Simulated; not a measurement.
# Structure: 2H-MoOS monolayer

2H-MoOS monolayer; a = 2.981 Å in the plane. The atoms were relaxed with PBE with D3(BJ) dispersion.

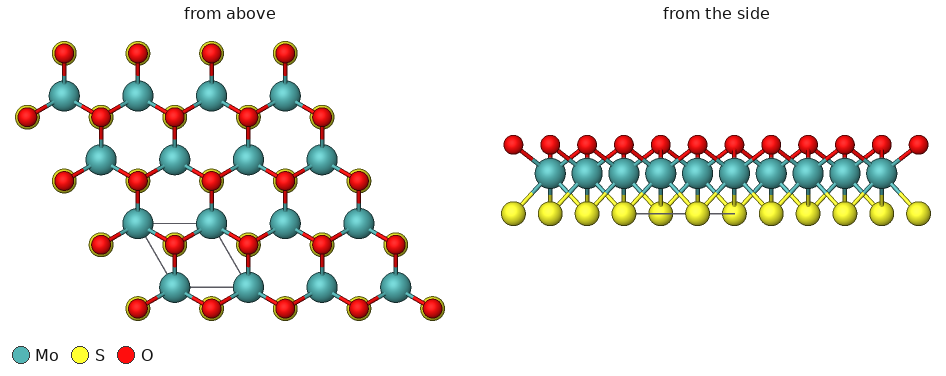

From bottom to top the planes hold S, Mo, O, and the layer measures 2.79 Å from the lowest to the highest nuclei. Around each Mo lie three S and three O, at the corners of a distorted trigonal prism, three at 2.08 Å and three at 2.37 Å. Seen from above, the lower neighbours of Mo hide right under the upper ones, as in any trigonal prism that stands upright.

The run (relaxation of atoms, PBE-D3(BJ), MoSO, 3 atoms, charge -0.046184, k-mesh 18×18×1, cutoff 420 eV) took 17 s on 4 threads of Arm Neoverse V1, shared host.
